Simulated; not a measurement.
**Geometry relaxation, with input and output: GeSiH (part 1 of 2)**

System: GeSiH (slab, 3 atoms in the cell).
Method: DFT PBE+D3(BJ), scalar-relativistic, plane waves, PAW, PAW set soft_1, spin-polarised.

The input holds or restrains some coordinates. Forces given for the steps count only the free coordinates.

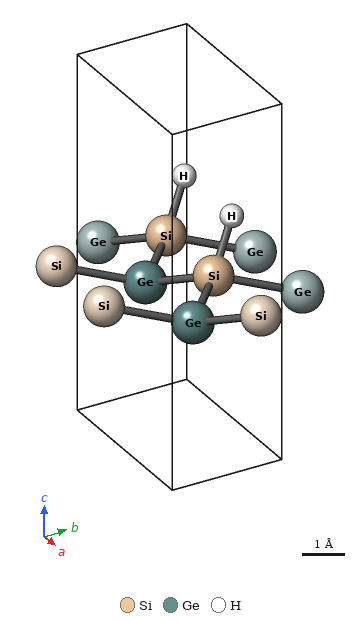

**Figure 1.** The structure as given in the input (ball-and-stick view of the 2 × 1 repeat of the cell, with the vacuum cut short, seen slightly off an axis; neighbours outside the cell are drawn fainter). An atom can appear more than once, as a periodic image.

## Input
```yaml
crystal:
  lattice:
    - [3.9206508983, 0.0, 0.0]
    - [-1.9603254491, 3.3953832773, 0.0]
    - [0.0, 0.0, 16.0880098198]
  atoms:
    - { symbol: Si, position: [0.3333333333, 0.6666666667, 0.2851819381] }
    - { symbol: Ge, position: [0.6666666667, 0.3333333333, 0.2486323694] }
    - { symbol: H, position: [0.3333333333, 0.8333333333, 0.370790422], spin: 1.0 }
basis:
  ecutwfc: 420
kpoints:
  mp_grid: { grid: [9, 9, 1] }
hamiltonian:
  xc: pbe
  pseudopotentials: { kind: paw, paw: { folder: soft_1 } }
  dispersion: d3bj
scf:
  occupations: { method: gaussian, width: 0.1 }
output:
  forces: true
  eigenvalues: true
  populations: true
magnetization:
  spin_polarized: true
relax:
  adjacent_minimum: "off"
  f_tol: 0.025
  max_steps: 16
  constraints: [{ sites: [0, 1] }, { sites: [2], fix: xy }]
efield:
  axis: 3
  dipole_correction: true
  ramp_width: 0.04
```

Run on 1 thread of Intel Xeon (Granite Rapids), 32 GiB of memory available, shared host.

Command:
```bash
dft run input.yaml --threads 1 --pin off --max-ram 3072MiB --backend cpu --events-out ev --progress --plain --runs-dir out
```

## Log
```
Engine: dft, x86_64-unknown-linux-gnu
Pseudopotentials: kind: paw
Pseudopotential: Si, paw, valence charge 4, recommended cutoff 420 eV (normal), [file]
Pseudopotential: Ge, paw, valence charge 14, recommended cutoff 420 eV (normal), [file]
Pseudopotential: H, paw, valence charge 1, recommended cutoff 420 eV (normal), [file]
Functional definition: PBE
  parameter kappa = 0.804
  parameter beta = 0.06672455060314922
  exchange = pbe_x(kappa = kappa, mu = beta*pi^2/3)
  correlation = pbe_c(beta = beta)
Crystal: 3 atoms, lattice volume = 214.165 Å³
Basis set: ecut = 420 eV, 4229 PW (Γ), exchange–correlation on 54×54×216 points (8 copies of the dense FFT grid, shifted against one another)
Bands: 14, of which v1, the nominal top of the filled ones, is band 10 counted from 1 (9 counted from 0)
Symmetry: 1 space group operations
k-points: 41 of 81 (time reversal used)
Non-local potential: Si, projectors of the file, l = 0: 2, l = 1: 2, l = 2: 1
Non-local potential: Ge, projectors of the file, l = 0: 2, l = 1: 2, l = 2: 3, l = 3: 1
Non-local potential: H, projectors of the file, l = 0: 2, l = 1: 1
PAW form: soft (Blöchl's): semilocal exchange-correlation on the pseudo side does not see the compensation charge
PAW one-centre angular grid: Si, 110 points (default); XC on 64 Gauss nodes
PAW one-centre angular grid: Ge, 590 points (default); XC on 64 Gauss nodes
PAW one-centre angular grid: H, 110 points (default); XC on 64 Gauss nodes
Initial density: superposition of atomic densities (neutral atoms: chi_scale 0, normalization atom)
Starting moments: Σ|m| = 1 μB on 1 of 3 sites
Initial wavefunctions: pseudopotential atomic-orbital guess
Functional: x = pbe(κ = 0.804, μ = 0.2195149727645171), c = pbe(β = 0.06672455060314922)
SCF iter   1: F=—  HF=-4945.028744 eV  |F-HF|=—  |Δ(HF+E_count)|=         —  Δρ=1.83e-2 (↑1.11e-2 ↓1.83e-2)  dr2=1.32e0  dr2_m=1.69e-1  M=0.550 μB ∫|m|=0.625 μB  β_m=0.30  ethr=3.10e-3  p=-0.000 e·Å  D=-4.43e-7 V/Å  ΔV_dip=0.00 eV  dr2_dipole=4.68e-3  V_vac-E_F(+/−)=5.82/5.82 eV  ⟨swp⟩=8.6  Hψ=9174  notcnv=0
efield: sawtooth ramp at fractional position 0.7897 (placed from the atoms, in the widest stretch of the axis that holds none; the zero of the levels goes with the place), width 0.0400; the density the first Hamiltonian is built on has a dipole p = -0.000 e·Å; the dipole correction subtracts the counter field D = -4.43e-7 V/Å, which shifts the + side's vacuum level by +0.00 eV against the − side's; the planar-averaged density in the ramp window peaks in size at 6.3e-7 e/Å³
preconditioner: auto → LDOS  [metal: Δε(μ)=0.018 eV  Ē_g=9.390 eV  σ=0.100 eV  W_gap=0.10  n_scr=8 (ndim 8)  ℏωp=7.6 eV  f_vac=0.653  D(μ)=1.96/eV (n_scr^D=6)]
spin=Collinear: LDOS preconditioning applied to the charge; magnetization (m = ρ↑ − ρ↓) channel mixes plain (no charge-response kernel on spin).
SCF iter   2: F=—  HF=-4945.255516 eV  |F-HF|=—  |Δ(HF+E_count)|=   2.27e-1  Δρ=1.55e-2 (↑7.61e-3 ↓1.55e-2)  dr2=8.70e-1  dr2_m=1.13e-1  M=0.536 μB ∫|m|=0.584 μB  β_m=0.30  ethr=3.10e-3  p=0.019 e·Å  D=1.60e-2 V/Å  ΔV_dip=-0.26 eV  dr2_dipole=1.83e-2  V_vac-E_F(+/−)=5.37/5.63 eV  ⟨swp⟩=2.6  Hψ=2341  notcnv=0  defer=14  κ⁻¹=1.0e0(r=1)
SCF iter   3: F=—  HF=-4945.217206 eV  |F-HF|=—  |Δ(HF+E_count)|=   3.83e-2  Δρ=9.94e-3 (↑3.50e-3 ↓9.94e-3)  dr2=2.31e-1  dr2_m=7.18e-2  M=0.535 μB ∫|m|=0.571 μB  β_m=0.30  ethr=3.10e-3  p=0.045 e·Å  D=3.81e-2 V/Å  ΔV_dip=-0.61 eV  dr2_dipole=2.25e-2  V_vac-E_F(+/−)=4.57/5.19 eV  ⟨swp⟩=3.5  Hψ=2606  notcnv=0  defer=12  κ⁻¹=6.4e-2(r=2)
SCF iter   4: F=—  HF=-4945.266548 eV  |F-HF|=—  |Δ(HF+E_count)|=   4.93e-2  Δρ=7.05e-3 (↑3.04e-3 ↓7.05e-3)  dr2=8.73e-2  dr2_m=4.57e-2  M=0.551 μB ∫|m|=0.576 μB  β_m=0.30  ethr=1.22e-3  p=0.043 e·Å  D=3.64e-2 V/Å  ΔV_dip=-0.59 eV  dr2_dipole=1.41e-2  V_vac-E_F(+/−)=4.34/4.92 eV  ⟨swp⟩=2.6  Hψ=1880  notcnv=0  defer=12  κ⁻¹=8.8e-3(r=3)
SCF iter   5: F=—  HF=-4945.303509 eV  |F-HF|=—  |Δ(HF+E_count)|=   3.70e-2  Δρ=4.74e-3 (↑2.98e-3 ↓4.74e-3)  dr2=2.13e-2  dr2_m=2.84e-2  M=0.570 μB ∫|m|=0.589 μB  β_m=0.30  ethr=4.60e-4  p=0.029 e·Å  D=2.46e-2 V/Å  ΔV_dip=-0.40 eV  dr2_dipole=4.30e-3  V_vac-E_F(+/−)=4.30/4.70 eV  ⟨swp⟩=2.5  Hψ=1759  notcnv=0  defer=12  κ⁻¹=4.9e-4(r=4)
SCF iter   6: F=—  HF=-4945.326001 eV  |F-HF|=—  |Δ(HF+E_count)|=   2.25e-2  Δρ=3.13e-3 (↑3.13e-3 ↓2.96e-3)  dr2=1.67e-3  dr2_m=1.80e-2  M=0.584 μB ∫|m|=0.599 μB  β_m=0.30  ethr=1.12e-4  p=0.012 e·Å  D=9.92e-3 V/Å  ΔV_dip=-0.16 eV  dr2_dipole=2.88e-4  V_vac-E_F(+/−)=4.34/4.50 eV  ⟨swp⟩=2.8  Hψ=2003  notcnv=0  defer=10  κ⁻¹=2.6e-5(r=5)
SCF iter   7: F=—  HF=-4945.341156 eV  |F-HF|=—  |Δ(HF+E_count)|=   1.52e-2  Δρ=2.61e-3 (↑2.17e-3 ↓2.61e-3)  dr2=2.11e-3  dr2_m=1.11e-2  M=0.612 μB ∫|m|=0.626 μB  β_m=0.30  ethr=8.77e-6  p=0.009 e·Å  D=7.91e-3 V/Å  ΔV_dip=-0.13 eV  dr2_dipole=4.30e-4  V_vac-E_F(+/−)=4.40/4.53 eV  ⟨swp⟩=2.8  Hψ=2186  notcnv=0  defer=10  κ⁻¹=2.0e-5(r=6)
SCF iter   8: F=—  HF=-4945.350362 eV  |F-HF|=—  |Δ(HF+E_count)|=   9.21e-3  Δρ=1.92e-3 (↑1.92e-3 ↓1.90e-3)  dr2=2.41e-4  dr2_m=7.10e-3  M=0.636 μB ∫|m|=0.648 μB  β_m=1.20  ethr=8.77e-6  p=0.002 e·Å  D=1.44e-3 V/Å  ΔV_dip=-0.02 eV  dr2_dipole=9.34e-6  V_vac-E_F(+/−)=4.44/4.47 eV  ⟨swp⟩=2.1  Hψ=1751  notcnv=0  defer=10
Mixer restart at iter 8: flushing history
spin-set hold released at iteration 8 (site moments contracting): the magnetisation degrees of freedom join the quasi-Newton model from the next iteration; the mixer history was flushed
SCF iter   9: F=—  HF=-4945.368700 eV  |F-HF|=—  |Δ(HF+E_count)|=   1.83e-2  Δρ=8.09e-4 (↑6.49e-4 ↓8.09e-4)  dr2=7.28e-4  dr2_m=9.35e-4  M=0.727 μB ∫|m|=0.739 μB  β_m=0.34  ethr=1.27e-6  p=0.002 e·Å  D=1.33e-3 V/Å  ΔV_dip=-0.02 eV  dr2_dipole=4.87e-5  V_vac-E_F(+/−)=4.45/4.47 eV  ⟨swp⟩=3.2  Hψ=2522  notcnv=0  defer=10
density mixer auto → msr1: a metal under ldos (density of states about μ 0.87 of a free-electron gas's, 8 screened modes)
SCF iter  10: F=—  HF=-4945.370399 eV  |F-HF|=—  |Δ(HF+E_count)|=   1.70e-3  Δρ=7.11e-4 (↑5.69e-4 ↓7.11e-4)  dr2=5.11e-4  dr2_m=7.33e-4  M=0.747 μB ∫|m|=0.759 μB  β_m=0.67  ethr=1.27e-6  p=0.001 e·Å  D=1.17e-3 V/Å  ΔV_dip=-0.02 eV  dr2_dipole=2.99e-5  V_vac-E_F(+/−)=4.46/4.48 eV  ⟨swp⟩=2.0  Hψ=1679  notcnv=0  defer=9
SCF iter  11: F=—  HF=-4945.375350 eV  |F-HF|=—  |Δ(HF+E_count)|=   4.95e-3  Δρ=2.73e-4 (↑2.73e-4 ↓2.60e-4)  dr2=2.01e-4  dr2_m=1.03e-4  M=0.841 μB ∫|m|=0.857 μB  β_m=0.84  ethr=1.27e-6  p=0.001 e·Å  D=8.14e-4 V/Å  ΔV_dip=-0.01 eV  dr2_dipole=3.74e-6  V_vac-E_F(+/−)=4.50/4.51 eV  ⟨swp⟩=3.0  Hψ=2556  notcnv=0  defer=9
SCF iter  12: F=—  HF=-4945.376031 eV  |F-HF|=—  |Δ(HF+E_count)|=   6.81e-4  Δρ=8.02e-5 (↑8.02e-5 ↓7.94e-5)  dr2=4.19e-5  dr2_m=2.56e-6  M=0.871 μB ∫|m|=0.890 μB  β_m=0.86  ethr=1.06e-6  p=0.001 e·Å  D=1.17e-3 V/Å  ΔV_dip=-0.02 eV  dr2_dipole=1.79e-7  V_vac-E_F(+/−)=4.52/4.54 eV  ⟨swp⟩=2.2  Hψ=2103  notcnv=0  defer=9
SCF iter  13: F=—  HF=-4945.376054 eV  |F-HF|=—  |Δ(HF+E_count)|=   2.28e-5  Δρ=3.22e-5 (↑2.82e-5 ↓3.22e-5)  dr2=8.84e-6  dr2_m=1.42e-7  M=0.872 μB ∫|m|=0.892 μB  β_m=0.83  ethr=8.22e-8  p=0.002 e·Å  D=1.36e-3 V/Å  ΔV_dip=-0.02 eV  dr2_dipole=5.85e-7  V_vac-E_F(+/−)=4.52/4.54 eV  ⟨swp⟩=8.5  Hψ=7789  notcnv=0
SCF iter  14: F=-4945.376055 eV  HF=-4945.376056 eV  |F-HF|=1.12e-6  |Δ(HF+E_count)|=   2.22e-6  Δρ=1.44e-5 (↑1.44e-5 ↓1.41e-5)  dr2=2.36e-6  dr2_m=3.16e-8  M=0.872 μB ∫|m|=0.891 μB  ethr=4.65e-8  p=0.002 e·Å  D=1.38e-3 V/Å  ΔV_dip=-0.02 eV  dr2_dipole=2.88e-7  V_vac-E_F(+/−)=4.52/4.54 eV  ⟨swp⟩=8.2  Hψ=5438  notcnv=0
SCF 1 converged in 14 iterations: F = -4945.376055 eV  dr2 = 2.36e-6
  greatest PAW one-centre occupation: 0.998 electrons in one spin orbital (limit 2), on the Ge atom at site 1 (counted from 0), in its partial waves of l = 2
relax step   1: F+E_penalty+E_count = -4945.37605515 eV  Δ(F+E_penalty+E_count) = +0.000e0 eV  max|allowed force component| = 2.508e-1 eV/Å  Δτ_max = 0.0000 Å  (14 SCF iters, dr2 threshold 1.56e-5 eV, accepted)
Initial density: handed on by an earlier stage of this run
Starting moments: Σ|m| = 1 μB on 1 of 3 sites; this step starts from the density that it was given
Initial wavefunctions: those handed on with the density
iter 1 solved again at ethr=2.51e-6 eV; its pass at ethr=3.10e-3 eV (dr2=4.76e-4 eV) is discarded
```

The PBE+D3(BJ) relaxation behind this (3 atoms in its input) took 46 s on one thread of Intel Xeon 6975P-C (Granite Rapids). The machine was shared with other jobs. The program was a development build.
